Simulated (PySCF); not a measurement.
# Run report: Si$_{3}$N$_{2}$H$_{8}$, geometry relaxation

- system: Si$_{3}$N$_{2}$H$_{8}$
- method: PBE0-D3(BJ)/def2-SVP geometry optimisation, gas phase (PySCF 2.14.0)

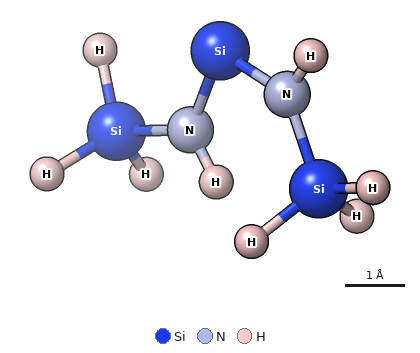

Fig. 1: The input geometry (ball-and-stick view, seen at a tilt). Bond lengths as drawn: H–N 0.98 to 1.01 Å, H–Si 1.44 to 1.49 Å and N–Si 1.71 to 1.76 Å.

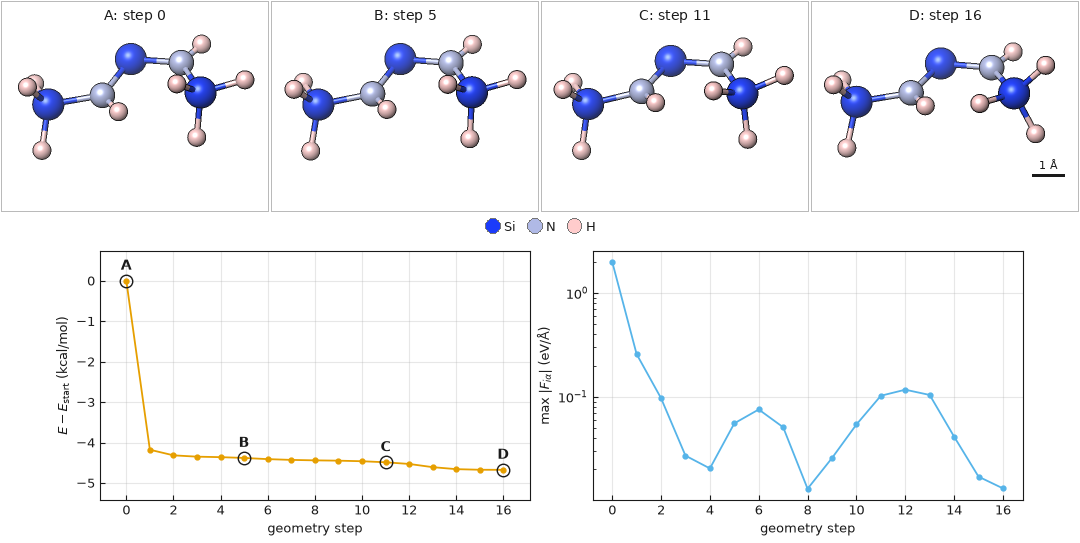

Fig. 2: Frames of the relaxation (ball-and-stick view, seen at a tilt) above the curves, on which the letters mark them (steps are counted from 0).

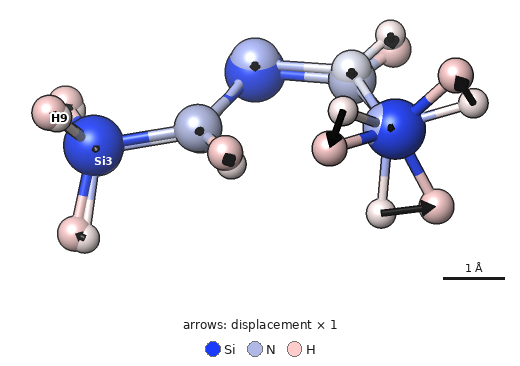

Fig. 3: Start (faint) and end (solid) with the displacements as black arrows, at true length (ball-and-stick view, seen at a tilt). The two geometries are laid on each other by the best rigid fit. H13 moves most after the best rigid fit: 0.93 Å. By element the largest moves are H 0.93 Å, N 0.20 Å, Si 0.17 Å. Distances before and after: Si3–H8 1.436 → 1.491 Å, N4–Si5 1.708 → 1.750 Å, N4–H10 0.979 → 1.019 Å, Si5–H13 1.460 → 1.496 Å. Among the angles that change: N4–Si5–H12 105.7° → 110.4°, H7–Si3–H8 113.9° → 109.6°, N2–Si3–H7 107.5° → 111.5°. The energy falls by 4.67 kcal/mol in 16 geometry steps. The largest force component goes from 2 to 0.013 eV/Å. (Atoms are counted from 1 in the order of the input.)

The input that produced these results follows, with the program's output.

Input
```
{"job": {"xc": "PBE0", "basis": "def2-SVP", "d3": "d3bj", "grid": 2, "kind": "geom", "shake": 0.01}, "charge": 0, "multiplicity": 1}
Si    -0.397216    -0.003468    -1.564709
N     -0.966722    -0.093086     0.065419
Si    -2.614246     0.008140     0.609057
N      1.346606     0.033014    -1.345988
Si     2.328572     0.001615     0.050854
H     -0.261113    -0.148505     0.789957
H     -2.813324    -1.045486     1.612604
H     -3.400935    -0.163756    -0.579844
H     -2.858148     1.318827     1.263263
H      1.817109     0.053622    -2.204051
H      2.010178     1.148955     0.938200
H      3.708507     0.102134    -0.431765
H      2.110942    -1.229377     0.804407
```

The first line tells a small driver script what to run in PySCF; the rest is the geometry in Å.

Launch command:
```bash
OMP_NUM_THREADS=1 python <driver script> task.json out
```

Log
```
step   0  E = -981.99650603  max force = 0.038888
step   1  E = -982.00316367  max force = 0.005013
step   2  E = -982.00338460  max force = 0.001887
step   3  E = -982.00343698  max force = 0.000526
step   4  E = -982.00345618  max force = 0.000396
step   5  E = -982.00348755  max force = 0.001079
step   6  E = -982.00353371  max force = 0.001469
step   7  E = -982.00356412  max force = 0.000989
step   8  E = -982.00358244  max force = 0.000253
step   9  E = -982.00359458  max force = 0.000500
step  10  E = -982.00361669  max force = 0.001052
step  11  E = -982.00365832  max force = 0.001991
step  12  E = -982.00372391  max force = 0.002277
step  13  E = -982.00385032  max force = 0.002027
step  14  E = -982.00392879  max force = 0.000803
step  15  E = -982.00395252  max force = 0.000331
step  16  E = -982.00395555  max force = 0.000255
optimisation converged
```

Trajectory as extended XYZ (Å, eV, eV/Å), 17 frames, from step=0 to step=16
```
13
Properties=species:S:1:pos:R:3:forces:R:3 step=0 energy=-26721.48600
Si   -0.3972   -0.0035   -1.5647    0.0184   0.0420  -0.6043
N    -0.9667   -0.0931    0.0654    0.5685   0.0169  -0.1407
Si   -2.6143    0.0081    0.6091    0.7957   0.2856   0.6186
N     1.3466    0.0330   -1.3460   -1.9997  -0.0851   0.7952
Si    2.3286    0.0016    0.0508    0.3238   0.4412   0.2645
H    -0.2611   -0.1485    0.7900    0.0761  -0.0016   0.4414
H    -2.8133   -1.0455    1.6126   -0.3004  -0.3606   0.2994
H    -3.4009   -0.1638   -0.5798   -0.8111  -0.1090  -0.7996
H    -2.8582    1.3188    1.2633   -0.2183   0.1665   0.0625
H     1.8171    0.0536   -2.2041    0.9650   0.0583  -1.6879
H     2.0102    1.1490    0.9382    0.0012   0.1292   0.2299
H     3.7085    0.1021   -0.4318    0.5917  -0.0110   0.0420
H     2.1109   -1.2294    0.8044   -0.0108  -0.5723   0.4789
13
Properties=species:S:1:pos:R:3:forces:R:3 step=1 energy=-26721.66716
Si   -0.4338    0.0172   -1.5859    0.0890  -0.0338   0.1250
N    -0.9396   -0.0079    0.0853   -0.1325  -0.0292   0.0172
Si   -2.6065    0.0523    0.6207   -0.0936   0.0316   0.1240
N     1.3006   -0.0454   -1.3604    0.0073   0.0432  -0.2578
Si    2.3427   -0.0729    0.0393    0.0930  -0.0430   0.2569
H    -0.2567   -0.0511    0.8433   -0.0266   0.0240  -0.0114
H    -2.9103   -1.0478    1.5905    0.0589   0.0243  -0.0155
H    -3.4825   -0.1032   -0.5719    0.0182   0.0040  -0.0974
H    -2.9394    1.3507    1.2892    0.0275  -0.0318   0.0126
H     1.8028   -0.0493   -2.2450    0.0284  -0.0026  -0.0336
H     2.0577    1.0769    0.9580   -0.0081  -0.0103  -0.0494
H     3.7719   -0.0094   -0.3920   -0.0561   0.0107  -0.0468
H     2.1443   -1.3156    0.8532   -0.0054   0.0129  -0.0239
13
Properties=species:S:1:pos:R:3:forces:R:3 step=2 energy=-26721.67317
Si   -0.4223    0.0056   -1.5622   -0.0160  -0.0150  -0.0420
N    -0.9526   -0.0097    0.1039    0.0970  -0.0160  -0.0358
Si   -2.6241    0.0565    0.6238   -0.0660  -0.0014  -0.0180
N     1.3175   -0.0488   -1.3697   -0.0845   0.0250   0.0005
Si    2.3555   -0.0755    0.0376    0.0595  -0.0228   0.0850
H    -0.2801   -0.0483    0.8705    0.0103   0.0228   0.0247
H    -2.9274   -1.0479    1.5853    0.0157   0.0020   0.0028
H    -3.4755   -0.0924   -0.5916    0.0152   0.0119  -0.0109
H    -2.9567    1.3507    1.2970    0.0142  -0.0090   0.0134
H     1.8146   -0.0501   -2.2583   -0.0319  -0.0086   0.0126
H     2.0610    1.0753    0.9484   -0.0085   0.0013  -0.0110
H     3.7776   -0.0004   -0.4074    0.0010   0.0041  -0.0097
H     2.1635   -1.3206    0.8472   -0.0059   0.0057  -0.0117
13
Properties=species:S:1:pos:R:3:forces:R:3 step=3 energy=-26721.67460
Si   -0.4279    0.0000   -1.5598    0.0095  -0.0129  -0.0033
N    -0.9471   -0.0093    0.1088    0.0271  -0.0069  -0.0231
Si   -2.6216    0.0573    0.6203   -0.0205  -0.0099  -0.0025
N     1.3102   -0.0501   -1.3652   -0.0225   0.0174  -0.0048
Si    2.3536   -0.0764    0.0408    0.0134  -0.0102   0.0108
H    -0.2745   -0.0417    0.8761   -0.0065   0.0225   0.0000
H    -2.9252   -1.0499    1.5779   -0.0083  -0.0040   0.0030
H    -3.4626   -0.0862   -0.6035    0.0097   0.0104   0.0057
H    -2.9534    1.3488    1.2980    0.0010  -0.0010   0.0113
H     1.8044   -0.0532   -2.2550   -0.0023  -0.0099   0.0055
H     2.0575    1.0750    0.9496   -0.0034   0.0024   0.0011
H     3.7727    0.0025   -0.4126    0.0044   0.0016  -0.0005
H     2.1649   -1.3221    0.8489   -0.0015   0.0005  -0.0032
13
Properties=species:S:1:pos:R:3:forces:R:3 step=4 energy=-26721.67512
Si   -0.4271   -0.0058   -1.5645   -0.0013  -0.0113   0.0089
N    -0.9474   -0.0063    0.1034   -0.0158  -0.0018   0.0071
Si   -2.6216    0.0570    0.6199    0.0141  -0.0079  -0.0093
N     1.3095   -0.0520   -1.3636    0.0126   0.0130   0.0021
Si    2.3532   -0.0771    0.0438   -0.0117  -0.0036  -0.0204
H    -0.2745   -0.0288    0.8709    0.0014   0.0197  -0.0024
H    -2.9229   -1.0540    1.5742   -0.0102  -0.0036  -0.0048
H    -3.4621   -0.0796   -0.6044   -0.0025   0.0058   0.0042
H    -2.9509    1.3449    1.3057    0.0013  -0.0008   0.0070
H     1.8050   -0.0596   -2.2524    0.0087  -0.0085  -0.0024
H     2.0537    1.0749    0.9507    0.0002   0.0000   0.0039
H     3.7721    0.0040   -0.4102    0.0005   0.0008   0.0035
H     2.1641   -1.3230    0.8509    0.0026  -0.0020   0.0024
13
Properties=species:S:1:pos:R:3:forces:R:3 step=5 energy=-26721.67597
Si   -0.4261   -0.0203   -1.5654   -0.0098  -0.0075   0.0107
N    -0.9470    0.0022    0.1018   -0.0555   0.0051   0.0322
Si   -2.6229    0.0565    0.6171    0.0497  -0.0002   0.0001
N     1.3095   -0.0566   -1.3614    0.0495   0.0057   0.0189
Si    2.3543   -0.0795    0.0469   -0.0396   0.0027  -0.0534
H    -0.2750    0.0053    0.8703    0.0058   0.0137  -0.0081
H    -2.9270   -1.0629    1.5612   -0.0115  -0.0052  -0.0151
H    -3.4584   -0.0657   -0.6114   -0.0139  -0.0022   0.0006
H    -2.9518    1.3365    1.3182    0.0020   0.0001  -0.0008
H     1.8056   -0.0740   -2.2496    0.0137  -0.0061  -0.0074
H     2.0482    1.0713    0.9533    0.0033  -0.0029   0.0062
H     3.7725    0.0088   -0.4085   -0.0015   0.0006   0.0079
H     2.1694   -1.3270    0.8517    0.0078  -0.0038   0.0080
13
Properties=species:S:1:pos:R:3:forces:R:3 step=6 energy=-26721.67723
Si   -0.4233   -0.0496   -1.5670   -0.0174   0.0018   0.0036
N    -0.9462    0.0227    0.0979   -0.0755   0.0121   0.0512
Si   -2.6233    0.0566    0.6126    0.0640   0.0101   0.0100
N     1.3118   -0.0667   -1.3597    0.0724  -0.0046   0.0334
Si    2.3532   -0.0861    0.0520   -0.0527   0.0056  -0.0679
H    -0.2753    0.0791    0.8654    0.0129   0.0028  -0.0110
H    -2.9310   -1.0793    1.5361   -0.0082  -0.0069  -0.0226
H    -3.4542   -0.0436   -0.6202   -0.0229  -0.0112  -0.0043
H    -2.9529    1.3221    1.3397    0.0042   0.0012  -0.0099
H     1.8105   -0.1012   -2.2460    0.0103  -0.0045  -0.0080
H     2.0298    1.0579    0.9613    0.0036  -0.0045   0.0069
H     3.7716    0.0215   -0.3987   -0.0024   0.0018   0.0093
H     2.1803   -1.3390    0.8508    0.0117  -0.0037   0.0092
13
Properties=species:S:1:pos:R:3:forces:R:3 step=7 energy=-26721.67806
Si   -0.4211   -0.0717   -1.5657   -0.0112   0.0092   0.0004
N    -0.9469    0.0436    0.0961   -0.0509   0.0119   0.0361
Si   -2.6241    0.0581    0.6086    0.0389   0.0116   0.0123
N     1.3148   -0.0756   -1.3573    0.0501  -0.0085   0.0250
Si    2.3532   -0.0939    0.0553   -0.0374   0.0050  -0.0373
H    -0.2771    0.1443    0.8600    0.0138  -0.0053  -0.0099
H    -2.9330   -1.0907    1.5157   -0.0024  -0.0052  -0.0170
H    -3.4545   -0.0326   -0.6257   -0.0163  -0.0112  -0.0045
H    -2.9576    1.3135    1.3510    0.0035   0.0015  -0.0106
H     1.8150   -0.1223   -2.2423    0.0031  -0.0061  -0.0078
H     2.0141    1.0400    0.9718    0.0003  -0.0039   0.0041
H     3.7715    0.0353   -0.3901   -0.0019   0.0037   0.0052
H     2.1969   -1.3536    0.8469    0.0104  -0.0028   0.0040
13
Properties=species:S:1:pos:R:3:forces:R:3 step=8 energy=-26721.67855
Si   -0.4193   -0.0813   -1.5668   -0.0032   0.0130  -0.0042
N    -0.9462    0.0576    0.0933   -0.0121   0.0055   0.0093
Si   -2.6219    0.0608    0.6071    0.0036   0.0055   0.0055
N     1.3176   -0.0818   -1.3579    0.0105  -0.0067   0.0069
Si    2.3491   -0.1000    0.0578   -0.0017   0.0019  -0.0027
H    -0.2747    0.1798    0.8527    0.0057  -0.0063  -0.0039
H    -2.9278   -1.0941    1.5071    0.0018  -0.0016  -0.0037
H    -3.4566   -0.0323   -0.6249   -0.0020  -0.0045  -0.0025
H    -2.9581    1.3131    1.3528    0.0005   0.0007  -0.0051
H     1.8196   -0.1336   -2.2417   -0.0043  -0.0088   0.0006
H     1.9945    1.0238    0.9812   -0.0044  -0.0029   0.0006
H     3.7683    0.0486   -0.3786   -0.0002   0.0054   0.0014
H     2.2066   -1.3660    0.8423    0.0057  -0.0013  -0.0022
13
Properties=species:S:1:pos:R:3:forces:R:3 step=9 energy=-26721.67889
Si   -0.4188   -0.0836   -1.5649    0.0077   0.0141   0.0004
N    -0.9481    0.0665    0.0937    0.0183  -0.0010  -0.0147
Si   -2.6237    0.0643    0.6050   -0.0202  -0.0021  -0.0015
N     1.3188   -0.0867   -1.3549   -0.0206  -0.0015  -0.0105
Si    2.3511   -0.1051    0.0589    0.0150   0.0009   0.0257
H    -0.2760    0.1962    0.8513    0.0005  -0.0053   0.0006
H    -2.9278   -1.0917    1.5040    0.0033   0.0024   0.0074
H    -3.4586   -0.0366   -0.6269    0.0083   0.0022  -0.0002
H    -2.9648    1.3176    1.3464   -0.0026   0.0001   0.0011
H     1.8202   -0.1400   -2.2390   -0.0054  -0.0125   0.0005
H     1.9846    1.0079    0.9908   -0.0074  -0.0018  -0.0005
H     3.7685    0.0633   -0.3759    0.0002   0.0060  -0.0021
H     2.2257   -1.3777    0.8357    0.0030  -0.0014  -0.0061
13
Properties=species:S:1:pos:R:3:forces:R:3 step=10 energy=-26721.67949
Si   -0.4169   -0.0869   -1.5654    0.0125   0.0152   0.0003
N    -0.9483    0.0791    0.0913    0.0517  -0.0121  -0.0391
Si   -2.6231    0.0722    0.6021   -0.0447  -0.0131  -0.0152
N     1.3213   -0.0969   -1.3527   -0.0541   0.0079  -0.0258
Si    2.3489   -0.1138    0.0629    0.0421  -0.0007   0.0467
H    -0.2733    0.2165    0.8450   -0.0103  -0.0012   0.0086
H    -2.9232   -1.0825    1.5037    0.0046   0.0082   0.0212
H    -3.4586   -0.0427   -0.6289    0.0183   0.0111   0.0034
H    -2.9700    1.3290    1.3340   -0.0059  -0.0010   0.0090
H     1.8233   -0.1532   -2.2365   -0.0054  -0.0181   0.0067
H     1.9503    0.9751    1.0100   -0.0102  -0.0017  -0.0023
H     3.7632    0.0989   -0.3627    0.0017   0.0068  -0.0033
H     2.2576   -1.4004    0.8213   -0.0004  -0.0013  -0.0101
13
Properties=species:S:1:pos:R:3:forces:R:3 step=11 energy=-26721.68062
Si   -0.4123   -0.0979   -1.5632    0.0227   0.0153   0.0132
N    -0.9531    0.1074    0.0864    0.0995  -0.0313  -0.0811
Si   -2.6280    0.0939    0.5908   -0.0757  -0.0296  -0.0395
N     1.3264   -0.1246   -1.3405   -0.1024   0.0265  -0.0494
Si    2.3531   -0.1358    0.0736    0.0672   0.0039   0.0786
H    -0.2746    0.2642    0.8331   -0.0238  -0.0002   0.0206
H    -2.9235   -1.0533    1.5033    0.0060   0.0181   0.0424
H    -3.4588   -0.0532   -0.6412    0.0301   0.0253   0.0095
H    -2.9896    1.3600    1.2979   -0.0116  -0.0016   0.0219
H     1.8278   -0.1918   -2.2240   -0.0015  -0.0301   0.0100
H     1.8708    0.8792    1.0630   -0.0095  -0.0011  -0.0048
H     3.7485    0.2021   -0.3332    0.0042   0.0079  -0.0041
H     2.3644   -1.4558    0.7782   -0.0051  -0.0033  -0.0173
13
Properties=species:S:1:pos:R:3:forces:R:3 step=12 energy=-26721.68240
Si   -0.4079   -0.1005   -1.5604    0.0232   0.0086   0.0218
N    -0.9592    0.1121    0.0843    0.1171  -0.0433  -0.0992
Si   -2.6366    0.1177    0.5781   -0.0797  -0.0384  -0.0499
N     1.3300   -0.1507   -1.3268   -0.1168   0.0367  -0.0545
Si    2.3622   -0.1488    0.0828    0.0754   0.0098   0.0788
H    -0.2775    0.2512    0.8316   -0.0389   0.0066   0.0293
H    -2.9398   -1.0106    1.5111    0.0043   0.0227   0.0489
H    -3.4601   -0.0548   -0.6559    0.0341   0.0323   0.0122
H    -3.0017    1.3997    1.2538   -0.0125  -0.0015   0.0281
H     1.8294   -0.2289   -2.2108    0.0032  -0.0335   0.0113
H     1.8006    0.7823    1.1115   -0.0066  -0.0019  -0.0055
H     3.7258    0.3177   -0.3055    0.0062   0.0073  -0.0014
H     2.4858   -1.4919    0.7305   -0.0090  -0.0055  -0.0199
13
Properties=species:S:1:pos:R:3:forces:R:3 step=13 energy=-26721.68584
Si   -0.3999   -0.1147   -1.5495    0.0167  -0.0032   0.0237
N    -0.9750    0.0960    0.0851    0.1042  -0.0425  -0.0785
Si   -2.6594    0.1561    0.5518   -0.0500  -0.0322  -0.0392
N     1.3350   -0.1925   -1.2969   -0.0790   0.0225  -0.0405
Si    2.3903   -0.1578    0.0965    0.0338   0.0274   0.0436
H    -0.2971    0.1913    0.8426   -0.0459   0.0156   0.0322
H    -2.9958   -0.9347    1.5177    0.0004   0.0187   0.0334
H    -3.4639   -0.0345   -0.6914    0.0199   0.0266   0.0113
H    -3.0137    1.4640    1.1830   -0.0066  -0.0004   0.0230
H     1.8279   -0.2974   -2.1822    0.0088  -0.0244   0.0056
H     1.7199    0.6161    1.1870    0.0014  -0.0020   0.0006
H     3.6737    0.5162   -0.2621    0.0073   0.0036   0.0059
H     2.7091   -1.5136    0.6426   -0.0112  -0.0096  -0.0210
13
Properties=species:S:1:pos:R:3:forces:R:3 step=14 energy=-26721.68798
Si   -0.3936   -0.1444   -1.5453   -0.0037  -0.0029   0.0068
N    -0.9814    0.0733    0.0820    0.0413  -0.0258  -0.0282
Si   -2.6688    0.1749    0.5349   -0.0061  -0.0073  -0.0112
N     1.3389   -0.2166   -1.2831   -0.0101   0.0036  -0.0097
Si    2.4021   -0.1529    0.1056   -0.0057   0.0197  -0.0034
H    -0.3115    0.1552    0.8481   -0.0281   0.0136   0.0213
H    -3.0362   -0.8969    1.5114   -0.0009   0.0047   0.0063
H    -3.4650    0.0026   -0.7147    0.0000   0.0083   0.0043
H    -2.9980    1.4926    1.1610    0.0005   0.0005   0.0067
H     1.8313   -0.3457   -2.1659    0.0065  -0.0083   0.0049
H     1.6768    0.5233    1.2247    0.0093   0.0006   0.0036
H     3.6296    0.6318   -0.2246    0.0019   0.0009   0.0089
H     2.8267   -1.5028    0.5899   -0.0050  -0.0077  -0.0105
13
Properties=species:S:1:pos:R:3:forces:R:3 step=15 energy=-26721.68862
Si   -0.3922   -0.1661   -1.5426   -0.0067   0.0012   0.0010
N    -0.9833    0.0580    0.0820   -0.0007  -0.0094   0.0021
Si   -2.6719    0.1769    0.5294    0.0116   0.0085   0.0078
N     1.3400   -0.2221   -1.2798    0.0159   0.0049   0.0063
Si    2.4060   -0.1448    0.1070   -0.0170  -0.0040  -0.0159
H    -0.3205    0.1461    0.8535   -0.0059   0.0059   0.0056
H    -3.0573   -0.8933    1.5010   -0.0012  -0.0038  -0.0073
H    -3.4663    0.0282   -0.7237   -0.0070  -0.0032  -0.0008
H    -2.9833    1.4939    1.1669    0.0027   0.0004  -0.0033
H     1.8332   -0.3617   -2.1606    0.0038  -0.0007   0.0000
H     1.6750    0.5130    1.2329    0.0018   0.0014  -0.0002
H     3.6217    0.6601   -0.2185   -0.0016   0.0006   0.0026
H     2.8499   -1.4936    0.5768    0.0042  -0.0016   0.0020
13
Properties=species:S:1:pos:R:3:forces:R:3 step=16 energy=-26721.68871
Si   -0.3904   -0.1795   -1.5414   -0.0065   0.0020   0.0014
N    -0.9835    0.0583    0.0803   -0.0056  -0.0014  -0.0006
Si   -2.6725    0.1814    0.5248    0.0067   0.0068   0.0058
N     1.3420   -0.2298   -1.2772    0.0131  -0.0063   0.0067
Si    2.4062   -0.1466    0.1102   -0.0087   0.0053  -0.0092
H    -0.3222    0.1579    0.8518   -0.0012  -0.0025   0.0018
H    -3.0648   -0.8891    1.4932   -0.0006  -0.0029  -0.0050
H    -3.4663    0.0379   -0.7294   -0.0044  -0.0033  -0.0006
H    -2.9784    1.4987    1.1644    0.0015   0.0002  -0.0032
H     1.8362   -0.3761   -2.1564    0.0001   0.0018  -0.0005
H     1.6596    0.4817    1.2426    0.0056   0.0007   0.0019
H     3.6039    0.6900   -0.2024    0.0009   0.0006   0.0028
H     2.8813   -1.4904    0.5637   -0.0010  -0.0009  -0.0013
```

Summary

```json
{"quantity": "outcome", "value": "converged"}
{"quantity": "total energy", "value": "−982.003956 hartree"}
{"quantity": "dipole moment", "value": "1.62 D"}
{"quantity": "point group", "value": "C1"}
{"quantity": "hardware", "value": "1 CPU thread, shared host"}
{"quantity": "wall time", "value": "3.2 min"}
{"quantity": "peak memory", "value": "0.64 GiB"}
```

Hardware used: one thread of Arm Neoverse N1. The machine was shared with other jobs.
